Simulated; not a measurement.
# The band structure of 2H-TiI₂ bilayer, 2H (AA')

2H-TiI₂ bilayer, 2H (AA'); a = 3.696 Å in the plane. The plot shows bands taken from a PBE calculation by the program (a plane-wave cutoff of 420 eV and 12 × 12 × 1 k-points). Zero is the top of the valence band.

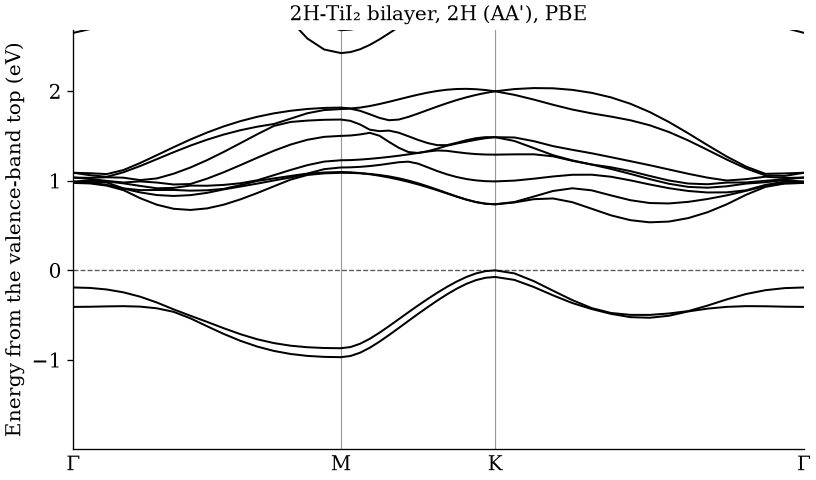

Along this path the valence-band top lies at K and the conduction-band bottom between K and Γ (about 50 % of the way from K). That makes an indirect gap of 0.54 eV. Vertical transitions start at 0.74 eV, at K. The uppermost set of filled bands, two in number, spans 1.0 eV on these lines. Spin–orbit coupling is left out.

```
point  highest filled (eV)  lowest empty (eV)  difference (eV)
    Γ                −0.19               0.98             1.17
    M                −0.87               1.09             1.96
    K                 0.00               0.74             0.74
```

Measured cost: 23 s on 4 threads of Intel Xeon Platinum 8488C (Sapphire Rapids), shared host (SCF, bands and DOS, PBE-D3(BJ), TiI2, 6 atoms, k-mesh 12×12×1, cutoff 420 eV).
